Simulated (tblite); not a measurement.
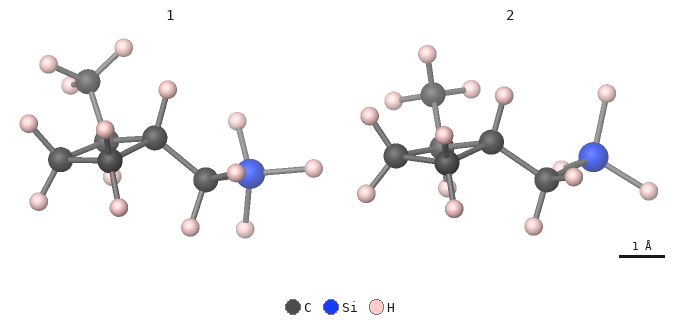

Two geometries of C6H14Si, drawn at one scale. One is the start of a relaxation, the other its converged end. A ball-and-stick model, seen from a free direction.

These are results of GFN2-xTB geometry optimisation, gas phase (tblite 0.8.0), not measurements. 

Which one is relaxed?

Answer. Structure 2 is the relaxed one. The energy falls by 82.0 kJ/mol in 193 geometry steps. The atom that moves furthest after the best rigid fit is an H atom (1.50 Å). By element the largest moves are H 1.50 Å, C 0.44 Å, Si 0.39 Å. Some distances before and after: C–C 1.490 → 1.535 Å, C–Si 1.858 → 1.902 Å, C–H 1.129 → 1.093 Å, H–Si 1.492 → 1.465 Å. Among the angles between lasting bonds that change: C–C–C 107.5° → 116.7°, C–C–C 110.5° → 116.9°, C–C–H 114.9° → 109.6°. Among other motions, torsion angles change about C–Si by about 45°, C–C by about 45°. Cost: 1.1 s on 1 thread of Arm Neoverse V2 (shared host).
